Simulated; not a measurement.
Run report: CH5FGe, molecular dynamics (part 1 of 5)

System: CH5FGe.
Method: RKS BHLYP-D4/def2-SVP.

It belongs to a series of runs on one base structure; here: dynamics from the start. Figures and captions count atoms from 1; the log counts them from 0 in places.

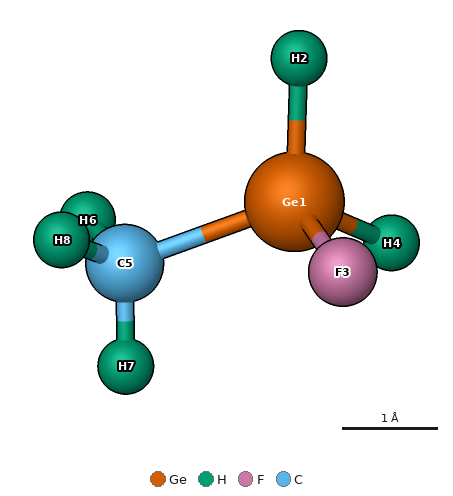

*The starting structure (ball-and-stick view, seen at a tilt; atoms are numbered from 1 in the order of the input). Sticks mark near contacts.*

Bond lengths as drawn: C–Ge 1.94 Å, C–H 1.09 Å, F–Ge 1.74 Å and Ge–H 1.53 Å.

**Key numbers**

| quantity | value |
| --- | --- |
| outcome | finished |
| mean temperature over the second half | 754 K |
| trajectory | 300 steps, 150 fs |
| ensemble | nve |
| temperature in the input | 1500.0 K |
| time step | 0.5 fs |
| potential energy (last step) | −60341.9613 eV |
| mean-field energy (last step) | −60341.8278 eV |
| largest force (length of the vector) (last step) | 2.864 eV/Å |
| hardware | 1 thread of Intel Xeon @ 2.50GHz (Skylake/Cascade Lake), 32 GiB of memory available, shared host |
| wall time | 21 min |
| peak memory | 0.2 GiB |

**Remarks**

So short a trajectory is not equilibrated.

**Input file**
```yaml
crystal:
  periodic: [false, false, false]
  atoms:
    - { symbol: Ge, position_ang: [-0.060821, -0.010257, 0.03748] }
    - { symbol: H, position_ang: [0.38639, -0.148622, 1.493819] }
    - { symbol: F, position_ang: [1.395768, 0.20552, -0.887672] }
    - { symbol: H, position_ang: [-0.886446, 1.25884, -0.181265] }
    - { symbol: C, position_ang: [-0.923427, -1.603136, -0.643068] }
    - { symbol: H, position_ang: [-1.83376, -1.813665, -0.075742] }
    - { symbol: H, position_ang: [-1.188712, -1.469457, -1.693835] }
    - { symbol: H, position_ang: [-0.251393, -2.459522, -0.556417] }
basis:
  gaussian: { orbitals: def2-SVP }
hamiltonian:
  xc: { name: BHLYP }
  dispersion: d4
md:
  timestep: 0.5
  n_steps: 300
  ensemble: nve
  temperature: 1500.0
  initial_velocities: maxwell_boltzmann
  seed: 289777
  masses: [{ species: H, mass: 2.014 }]
```

Run as:
```bash
dft run input.yaml --threads 1 --pin off --max-ram 2048MiB --backend cpu --events-out ev --progress --plain --runs-dir out
```

**The program's output**
```
Engine: dft, x86_64-unknown-linux-gnu
Functional definition: BHLYP
  parameter a = 0.5
  exchange = (1 - a)*b88_x + a*exact_x
  correlation = lyp_c
915 factors; integrals over basis functions are off by at most 3.2e-4 eV
mean field evaluation 1: about -60338.5175 eV, gradient 4.4e1 eV
mean field evaluation 2: about -60338.5887 eV, gradient 4.5e1 eV
mean field evaluation 4: about -60342.2321 eV, gradient 1.4e0 eV
mean field evaluation 8: about -60342.2585 eV, gradient 2.6e-2 eV
mean field -60342.25849050 eV, -2217.5370980741 hartree, gradient 5.1e-5 eV, S^2 0.000000; 0 other end points of the search recorded, 0 dependent functions left out
the calculation of the forces begins
reference -60342.25864612 eV, -2217.5371037931 hartree; 26, 26 occupied and 59, 59 virtual orbitals, 915 factors
md step     0: t =     0.00 fs  T =  1500.0 K  F+E_penalty+E_count = -60342.39286829 eV  E_kin = 1.163340 eV  conserved = -60341.22952830 eV  (24 SCF iters)
these checks for a lower state are left out or cut short: starts, cluster_reference, orbital_swaps, neighbouring_geometries, increment
915 factors; integrals over basis functions are off by at most 3.5e-4 eV
mean field evaluation 16: about -60342.2106 eV, gradient 6.5e-3 eV
mean field -60342.23227323 eV, -2217.5361346072 hartree, gradient 1.6e-5 eV, S^2 0.000000; 0 other end points of the search recorded, 0 dependent functions left out
the calculation of the forces begins
reference -60342.23242895 eV, -2217.5361403298 hartree; 26, 26 occupied and 59, 59 virtual orbitals, 915 factors
md step     1: t =     0.50 fs  T =  1466.5 K  F+E_penalty+E_count = -60342.36663527 eV  E_kin = 1.137379 eV  conserved = -60341.22925672 eV  (30 SCF iters, 3 dispersion substeps)
[... from here on the SCF iterations and repeated set-up lines of each step are left out, up to the last step ...]
md step     2: t =     1.00 fs  T =  1371.6 K  F+E_penalty+E_count = -60342.29220914 eV  E_kin = 1.063738 eV  conserved = -60341.22847125 eV  (30 SCF iters, 3 dispersion substeps)
md step     3: t =     1.50 fs  T =  1231.3 K  F+E_penalty+E_count = -60342.18222690 eV  E_kin = 0.954973 eV  conserved = -60341.22725355 eV  (31 SCF iters, 3 dispersion substeps)
md step     4: t =     2.00 fs  T =  1070.5 K  F+E_penalty+E_count = -60342.05605990 eV  E_kin = 0.830240 eV  conserved = -60341.22582027 eV  (30 SCF iters, 3 dispersion substeps)
md step     5: t =     2.50 fs  T =   917.7 K  F+E_penalty+E_count = -60341.93624871 eV  E_kin = 0.711720 eV  conserved = -60341.22452849 eV  (31 SCF iters, 3 dispersion substeps)
md step     6: t =     3.00 fs  T =   798.4 K  F+E_penalty+E_count = -60341.84293839 eV  E_kin = 0.619180 eV  conserved = -60341.22375863 eV  (31 SCF iters, 3 dispersion substeps)
md step     7: t =     3.50 fs  T =   727.7 K  F+E_penalty+E_count = -60341.78810554 eV  E_kin = 0.564387 eV  conserved = -60341.22371895 eV  (31 SCF iters, 3 dispersion substeps)
md step     8: t =     4.00 fs  T =   706.7 K  F+E_penalty+E_count = -60341.77243698 eV  E_kin = 0.548119 eV  conserved = -60341.22431807 eV  (31 SCF iters, 3 dispersion substeps)
md step     9: t =     4.50 fs  T =   723.9 K  F+E_penalty+E_count = -60341.78663211 eV  E_kin = 0.561399 eV  conserved = -60341.22523361 eV  (31 SCF iters, 3 dispersion substeps)
md step    10: t =     5.00 fs  T =   760.8 K  F+E_penalty+E_count = -60341.81616907 eV  E_kin = 0.590058 eV  conserved = -60341.22611155 eV  (31 SCF iters, 3 dispersion substeps)
md step    11: t =     5.50 fs  T =   799.4 K  F+E_penalty+E_count = -60341.84667926 eV  E_kin = 0.619946 eV  conserved = -60341.22673330 eV  (32 SCF iters, 3 dispersion substeps)
md step    12: t =     6.00 fs  T =   825.7 K  F+E_penalty+E_count = -60341.86745930 eV  E_kin = 0.640406 eV  conserved = -60341.22705373 eV  (30 SCF iters, 3 dispersion substeps)
md step    13: t =     6.50 fs  T =   832.1 K  F+E_penalty+E_count = -60341.87244509 eV  E_kin = 0.645306 eV  conserved = -60341.22713884 eV  (31 SCF iters, 3 dispersion substeps)
md step    14: t =     7.00 fs  T =   815.4 K  F+E_penalty+E_count = -60341.85945653 eV  E_kin = 0.632376 eV  conserved = -60341.22708036 eV  (31 SCF iters, 3 dispersion substeps)
md step    15: t =     7.50 fs  T =   776.2 K  F+E_penalty+E_count = -60341.82894873 eV  E_kin = 0.602013 eV  conserved = -60341.22693555 eV  (26 SCF iters, 3 dispersion substeps)
md step    16: t =     8.00 fs  T =   717.5 K  F+E_penalty+E_count = -60341.78318194 eV  E_kin = 0.556477 eV  conserved = -60341.22670532 eV  (31 SCF iters, 3 dispersion substeps)
md step    17: t =     8.50 fs  T =   644.4 K  F+E_penalty+E_count = -60341.72615388 eV  E_kin = 0.499806 eV  conserved = -60341.22634806 eV  (31 SCF iters, 3 dispersion substeps)
md step    18: t =     9.00 fs  T =   565.1 K  F+E_penalty+E_count = -60341.66408815 eV  E_kin = 0.438261 eV  conserved = -60341.22582666 eV  (30 SCF iters, 3 dispersion substeps)
md step    19: t =     9.50 fs  T =   490.8 K  F+E_penalty+E_count = -60341.60580493 eV  E_kin = 0.380637 eV  conserved = -60341.22516786 eV  (32 SCF iters, 3 dispersion substeps)
md step    20: t =    10.00 fs  T =   435.3 K  F+E_penalty+E_count = -60341.56209345 eV  E_kin = 0.337584 eV  conserved = -60341.22450899 eV  (32 SCF iters, 3 dispersion substeps)
md step    21: t =    10.50 fs  T =   411.8 K  F+E_penalty+E_count = -60341.54347814 eV  E_kin = 0.319401 eV  conserved = -60341.22407707 eV  (32 SCF iters, 3 dispersion substeps)
md step    22: t =    11.00 fs  T =   428.9 K  F+E_penalty+E_count = -60341.55673862 eV  E_kin = 0.332647 eV  conserved = -60341.22409194 eV  (32 SCF iters, 3 dispersion substeps)
md step    23: t =    11.50 fs  T =   486.2 K  F+E_penalty+E_count = -60341.60167161 eV  E_kin = 0.377042 eV  conserved = -60341.22462980 eV  (32 SCF iters, 3 dispersion substeps)
md step    24: t =    12.00 fs  T =   573.0 K  F+E_penalty+E_count = -60341.66997958 eV  E_kin = 0.444407 eV  conserved = -60341.22557227 eV  (31 SCF iters, 3 dispersion substeps)
md step    25: t =    12.50 fs  T =   671.0 K  F+E_penalty+E_count = -60341.74707883 eV  E_kin = 0.520413 eV  conserved = -60341.22666588 eV  (31 SCF iters, 3 dispersion substeps)
md step    26: t =    13.00 fs  T =   758.5 K  F+E_penalty+E_count = -60341.81594754 eV  E_kin = 0.588298 eV  conserved = -60341.22764944 eV  (31 SCF iters, 3 dispersion substeps)
md step    27: t =    13.50 fs  T =   816.0 K  F+E_penalty+E_count = -60341.86119505 eV  E_kin = 0.632853 eV  conserved = -60341.22834248 eV  (30 SCF iters, 3 dispersion substeps)
md step    28: t =    14.00 fs  T =   829.5 K  F+E_penalty+E_count = -60341.87200872 eV  E_kin = 0.643354 eV  conserved = -60341.22865495 eV  (31 SCF iters, 3 dispersion substeps)
md step    29: t =    14.50 fs  T =   793.2 K  F+E_penalty+E_count = -60341.84374897 eV  E_kin = 0.615204 eV  conserved = -60341.22854495 eV  (31 SCF iters, 3 dispersion substeps)
md step    30: t =    15.00 fs  T =   710.1 K  F+E_penalty+E_count = -60341.77870619 eV  E_kin = 0.550719 eV  conserved = -60341.22798749 eV  (31 SCF iters, 3 dispersion substeps)
md step    31: t =    15.50 fs  T =   592.4 K  F+E_penalty+E_count = -60341.68643704 eV  E_kin = 0.459447 eV  conserved = -60341.22698982 eV  (31 SCF iters, 3 dispersion substeps)
md step    32: t =    16.00 fs  T =   461.3 K  F+E_penalty+E_count = -60341.58343014 eV  E_kin = 0.357774 eV  conserved = -60341.22565604 eV  (24 SCF iters, 3 dispersion substeps)
md step    33: t =    16.50 fs  T =   344.2 K  F+E_penalty+E_count = -60341.49118980 eV  E_kin = 0.266937 eV  conserved = -60341.22425324 eV  (31 SCF iters, 3 dispersion substeps)
md step    34: t =    17.00 fs  T =   269.1 K  F+E_penalty+E_count = -60341.43191367 eV  E_kin = 0.208728 eV  conserved = -60341.22318541 eV  (31 SCF iters, 3 dispersion substeps)
md step    35: t =    17.50 fs  T =   257.2 K  F+E_penalty+E_count = -60341.42228022 eV  E_kin = 0.199449 eV  conserved = -60341.22283158 eV  (23 SCF iters, 3 dispersion substeps)
md step    36: t =    18.00 fs  T =   315.2 K  F+E_penalty+E_count = -60341.46777900 eV  E_kin = 0.244451 eV  conserved = -60341.22332803 eV  (23 SCF iters, 3 dispersion substeps)
md step    37: t =    18.50 fs  T =   433.5 K  F+E_penalty+E_count = -60341.56069832 eV  E_kin = 0.336223 eV  conserved = -60341.22447562 eV  (31 SCF iters, 3 dispersion substeps)
md step    38: t =    19.00 fs  T =   589.5 K  F+E_penalty+E_count = -60341.68305965 eV  E_kin = 0.457194 eV  conserved = -60341.22586600 eV  (32 SCF iters, 3 dispersion substeps)
md step    39: t =    19.50 fs  T =   755.1 K  F+E_penalty+E_count = -60341.81273203 eV  E_kin = 0.585624 eV  conserved = -60341.22710774 eV  (31 SCF iters, 3 dispersion substeps)
md step    40: t =    20.00 fs  T =   904.5 K  F+E_penalty+E_count = -60341.92944558 eV  E_kin = 0.701463 eV  conserved = -60341.22798233 eV  (30 SCF iters, 3 dispersion substeps)
md step    41: t =    20.50 fs  T =  1018.5 K  F+E_penalty+E_count = -60342.01838600 eV  E_kin = 0.789936 eV  conserved = -60341.22845017 eV  (31 SCF iters, 3 dispersion substeps)
md step    42: t =    21.00 fs  T =  1086.4 K  F+E_penalty+E_count = -60342.07111983 eV  E_kin = 0.842548 eV  conserved = -60341.22857151 eV  (30 SCF iters, 3 dispersion substeps)
md step    43: t =    21.50 fs  T =  1104.4 K  F+E_penalty+E_count = -60342.08493694 eV  E_kin = 0.856518 eV  conserved = -60341.22841860 eV  (31 SCF iters, 3 dispersion substeps)
md step    44: t =    22.00 fs  T =  1075.2 K  F+E_penalty+E_count = -60342.06187665 eV  E_kin = 0.833850 eV  conserved = -60341.22802681 eV  (31 SCF iters, 3 dispersion substeps)
md step    45: t =    22.50 fs  T =  1006.7 K  F+E_penalty+E_count = -60342.00815877 eV  E_kin = 0.780761 eV  conserved = -60341.22739799 eV  (31 SCF iters, 3 dispersion substeps)
md step    46: t =    23.00 fs  T =   912.2 K  F+E_penalty+E_count = -60341.93400137 eV  E_kin = 0.707457 eV  conserved = -60341.22654430 eV  (30 SCF iters, 3 dispersion substeps)
md step    47: t =    23.50 fs  T =   809.3 K  F+E_penalty+E_count = -60341.85320487 eV  E_kin = 0.627657 eV  conserved = -60341.22554779 eV  (31 SCF iters, 3 dispersion substeps)
md step    48: t =    24.00 fs  T =   718.3 K  F+E_penalty+E_count = -60341.78165979 eV  E_kin = 0.557063 eV  conserved = -60341.22459676 eV  (32 SCF iters, 3 dispersion substeps)
md step    49: t =    24.50 fs  T =   658.1 K  F+E_penalty+E_count = -60341.73433650 eV  E_kin = 0.510393 eV  conserved = -60341.22394400 eV  (26 SCF iters, 3 dispersion substeps)
md step    50: t =    25.00 fs  T =   641.6 K  F+E_penalty+E_count = -60341.72139431 eV  E_kin = 0.497595 eV  conserved = -60341.22379904 eV  (31 SCF iters, 3 dispersion substeps)
md step    51: t =    25.50 fs  T =   671.6 K  F+E_penalty+E_count = -60341.74506385 eV  E_kin = 0.520859 eV  conserved = -60341.22420487 eV  (32 SCF iters, 3 dispersion substeps)
md step    52: t =    26.00 fs  T =   740.1 K  F+E_penalty+E_count = -60341.79901420 eV  E_kin = 0.574001 eV  conserved = -60341.22501297 eV  (31 SCF iters, 3 dispersion substeps)
md step    53: t =    26.50 fs  T =   831.1 K  F+E_penalty+E_count = -60341.87056731 eV  E_kin = 0.644594 eV  conserved = -60341.22597373 eV  (30 SCF iters, 3 dispersion substeps)
md step    54: t =    27.00 fs  T =   925.3 K  F+E_penalty+E_count = -60341.94449222 eV  E_kin = 0.717630 eV  conserved = -60341.22686238 eV  (30 SCF iters, 3 dispersion substeps)
md step    55: t =    27.50 fs  T =  1004.4 K  F+E_penalty+E_count = -60342.00654429 eV  E_kin = 0.778998 eV  conserved = -60341.22754593 eV  (30 SCF iters, 3 dispersion substeps)
md step    56: t =    28.00 fs  T =  1054.3 K  F+E_penalty+E_count = -60342.04568057 eV  E_kin = 0.817702 eV  conserved = -60341.22797823 eV  (30 SCF iters, 3 dispersion substeps)
md step    57: t =    28.50 fs  T =  1066.2 K  F+E_penalty+E_count = -60342.05501805 eV  E_kin = 0.826879 eV  conserved = -60341.22813895 eV  (30 SCF iters, 3 dispersion substeps)
md step    58: t =    29.00 fs  T =  1037.1 K  F+E_penalty+E_count = -60342.03230209 eV  E_kin = 0.804312 eV  conserved = -60341.22799005 eV  (30 SCF iters, 3 dispersion substeps)
md step    59: t =    29.50 fs  T =   970.9 K  F+E_penalty+E_count = -60341.98049611 eV  E_kin = 0.753019 eV  conserved = -60341.22747727 eV  (30 SCF iters, 3 dispersion substeps)
md step    60: t =    30.00 fs  T =   879.2 K  F+E_penalty+E_count = -60341.90843801 eV  E_kin = 0.681843 eV  conserved = -60341.22659475 eV  (30 SCF iters, 3 dispersion substeps)
md step    61: t =    30.50 fs  T =   780.3 K  F+E_penalty+E_count = -60341.83067334 eV  E_kin = 0.605208 eV  conserved = -60341.22546567 eV  (30 SCF iters, 3 dispersion substeps)
md step    62: t =    31.00 fs  T =   697.4 K  F+E_penalty+E_count = -60341.76526877 eV  E_kin = 0.540878 eV  conserved = -60341.22439058 eV  (31 SCF iters, 3 dispersion substeps)
md step    63: t =    31.50 fs  T =   651.6 K  F+E_penalty+E_count = -60341.72909641 eV  E_kin = 0.505335 eV  conserved = -60341.22376132 eV  (31 SCF iters, 3 dispersion substeps)
md step    64: t =    32.00 fs  T =   655.1 K  F+E_penalty+E_count = -60341.73194026 eV  E_kin = 0.508085 eV  conserved = -60341.22385485 eV  (31 SCF iters, 3 dispersion substeps)
md step    65: t =    32.50 fs  T =   706.3 K  F+E_penalty+E_count = -60341.77240413 eV  E_kin = 0.547749 eV  conserved = -60341.22465492 eV  (31 SCF iters, 3 dispersion substeps)
md step    66: t =    33.00 fs  T =   789.5 K  F+E_penalty+E_count = -60341.83815087 eV  E_kin = 0.612292 eV  conserved = -60341.22585872 eV  (31 SCF iters, 3 dispersion substeps)
md step    67: t =    33.50 fs  T =   881.0 K  F+E_penalty+E_count = -60341.91036512 eV  E_kin = 0.683295 eV  conserved = -60341.22706990 eV  (24 SCF iters, 3 dispersion substeps)
md step    68: t =    34.00 fs  T =   956.4 K  F+E_penalty+E_count = -60341.96975907 eV  E_kin = 0.741767 eV  conserved = -60341.22799158 eV  (30 SCF iters, 3 dispersion substeps)
md step    69: t =    34.50 fs  T =   996.3 K  F+E_penalty+E_count = -60342.00123091 eV  E_kin = 0.772724 eV  conserved = -60341.22850674 eV  (30 SCF iters, 3 dispersion substeps)
md step    70: t =    35.00 fs  T =   989.4 K  F+E_penalty+E_count = -60341.99594131 eV  E_kin = 0.767311 eV  conserved = -60341.22863060 eV  (30 SCF iters, 3 dispersion substeps)
md step    71: t =    35.50 fs  T =   932.1 K  F+E_penalty+E_count = -60341.95136078 eV  E_kin = 0.722937 eV  conserved = -60341.22842392 eV  (30 SCF iters, 3 dispersion substeps)
md step    72: t =    36.00 fs  T =   828.5 K  F+E_penalty+E_count = -60341.87049557 eV  E_kin = 0.642562 eV  conserved = -60341.22793395 eV  (30 SCF iters, 3 dispersion substeps)
md step    73: t =    36.50 fs  T =   688.5 K  F+E_penalty+E_count = -60341.76117238 eV  E_kin = 0.533988 eV  conserved = -60341.22718449 eV  (30 SCF iters, 3 dispersion substeps)
md step    74: t =    37.00 fs  T =   527.8 K  F+E_penalty+E_count = -60341.63555384 eV  E_kin = 0.409346 eV  conserved = -60341.22620759 eV  (30 SCF iters, 3 dispersion substeps)
md step    75: t =    37.50 fs  T =   366.6 K  F+E_penalty+E_count = -60341.50943468 eV  E_kin = 0.284339 eV  conserved = -60341.22509589 eV  (30 SCF iters, 3 dispersion substeps)
md step    76: t =    38.00 fs  T =   227.7 K  F+E_penalty+E_count = -60341.40060537 eV  E_kin = 0.176573 eV  conserved = -60341.22403276 eV  (31 SCF iters, 3 dispersion substeps)
md step    77: t =    38.50 fs  T =   132.3 K  F+E_penalty+E_count = -60341.32589460 eV  E_kin = 0.102630 eV  conserved = -60341.22326451 eV  (23 SCF iters, 3 dispersion substeps)
md step    78: t =    39.00 fs  T =    95.9 K  F+E_penalty+E_count = -60341.29736859 eV  E_kin = 0.074364 eV  conserved = -60341.22300456 eV  (22 SCF iters, 3 dispersion substeps)
md step    79: t =    39.50 fs  T =   123.5 K  F+E_penalty+E_count = -60341.31910249 eV  E_kin = 0.095776 eV  conserved = -60341.22332605 eV  (24 SCF iters, 3 dispersion substeps)
md step    80: t =    40.00 fs  T =   208.8 K  F+E_penalty+E_count = -60341.38608003 eV  E_kin = 0.161959 eV  conserved = -60341.22412105 eV  (23 SCF iters, 3 dispersion substeps)
md step    81: t =    40.50 fs  T =   336.0 K  F+E_penalty+E_count = -60341.48578896 eV  E_kin = 0.260623 eV  conserved = -60341.22516561 eV  (31 SCF iters, 3 dispersion substeps)
md step    82: t =    41.00 fs  T =   484.0 K  F+E_penalty+E_count = -60341.60161612 eV  E_kin = 0.375387 eV  conserved = -60341.22622943 eV  (30 SCF iters, 3 dispersion substeps)
md step    83: t =    41.50 fs  T =   630.9 K  F+E_penalty+E_count = -60341.71643232 eV  E_kin = 0.489275 eV  conserved = -60341.22715731 eV  (30 SCF iters, 3 dispersion substeps)
md step    84: t =    42.00 fs  T =   757.2 K  F+E_penalty+E_count = -60341.81515669 eV  E_kin = 0.587280 eV  conserved = -60341.22787710 eV  (26 SCF iters, 3 dispersion substeps)
md step    85: t =    42.50 fs  T =   848.1 K  F+E_penalty+E_count = -60341.88609490 eV  E_kin = 0.657735 eV  conserved = -60341.22836006 eV  (31 SCF iters, 3 dispersion substeps)
md step    86: t =    43.00 fs  T =   893.6 K  F+E_penalty+E_count = -60341.92159351 eV  E_kin = 0.693025 eV  conserved = -60341.22856871 eV  (30 SCF iters, 3 dispersion substeps)
md step    87: t =    43.50 fs  T =   890.1 K  F+E_penalty+E_count = -60341.91872520 eV  E_kin = 0.690292 eV  conserved = -60341.22843297 eV  (30 SCF iters, 3 dispersion substeps)
md step    88: t =    44.00 fs  T =   841.3 K  F+E_penalty+E_count = -60341.88032661 eV  E_kin = 0.652452 eV  conserved = -60341.22787466 eV  (30 SCF iters, 3 dispersion substeps)
md step    89: t =    44.50 fs  T =   759.6 K  F+E_penalty+E_count = -60341.81599182 eV  E_kin = 0.589107 eV  conserved = -60341.22688494 eV  (30 SCF iters, 3 dispersion substeps)
md step    90: t =    45.00 fs  T =   665.7 K  F+E_penalty+E_count = -60341.74188840 eV  E_kin = 0.516269 eV  conserved = -60341.22561984 eV  (31 SCF iters, 3 dispersion substeps)
md step    91: t =    45.50 fs  T =   585.0 K  F+E_penalty+E_count = -60341.67809207 eV  E_kin = 0.453665 eV  conserved = -60341.22442670 eV  (31 SCF iters, 3 dispersion substeps)
md step    92: t =    46.00 fs  T =   540.8 K  F+E_penalty+E_count = -60341.64318534 eV  E_kin = 0.419457 eV  conserved = -60341.22372826 eV  (31 SCF iters, 3 dispersion substeps)
md step    93: t =    46.50 fs  T =   546.9 K  F+E_penalty+E_count = -60341.64793595 eV  E_kin = 0.424148 eV  conserved = -60341.22378788 eV  (31 SCF iters, 3 dispersion substeps)
md step    94: t =    47.00 fs  T =   601.9 K  F+E_penalty+E_count = -60341.69139235 eV  E_kin = 0.466844 eV  conserved = -60341.22454798 eV  (31 SCF iters, 3 dispersion substeps)
md step    95: t =    47.50 fs  T =   691.2 K  F+E_penalty+E_count = -60341.76172630 eV  E_kin = 0.536049 eV  conserved = -60341.22567746 eV  (31 SCF iters, 3 dispersion substeps)
md step    96: t =    48.00 fs  T =   792.1 K  F+E_penalty+E_count = -60341.84114048 eV  E_kin = 0.614355 eV  conserved = -60341.22678539 eV  (30 SCF iters, 3 dispersion substeps)
md step    97: t =    48.50 fs  T =   882.2 K  F+E_penalty+E_count = -60341.91180731 eV  E_kin = 0.684201 eV  conserved = -60341.22760591 eV  (30 SCF iters, 3 dispersion substeps)
md step    98: t =    49.00 fs  T =   943.9 K  F+E_penalty+E_count = -60341.96009600 eV  E_kin = 0.732048 eV  conserved = -60341.22804829 eV  (30 SCF iters, 3 dispersion substeps)
md step    99: t =    49.50 fs  T =   967.2 K  F+E_penalty+E_count = -60341.97828069 eV  E_kin = 0.750153 eV  conserved = -60341.22812756 eV  (30 SCF iters, 3 dispersion substeps)
md step   100: t =    50.00 fs  T =   949.9 K  F+E_penalty+E_count = -60341.96456877 eV  E_kin = 0.736684 eV  conserved = -60341.22788447 eV  (30 SCF iters, 3 dispersion substeps)
md step   101: t =    50.50 fs  T =   896.4 K  F+E_penalty+E_count = -60341.92259093 eV  E_kin = 0.695245 eV  conserved = -60341.22734607 eV  (31 SCF iters, 3 dispersion substeps)
```
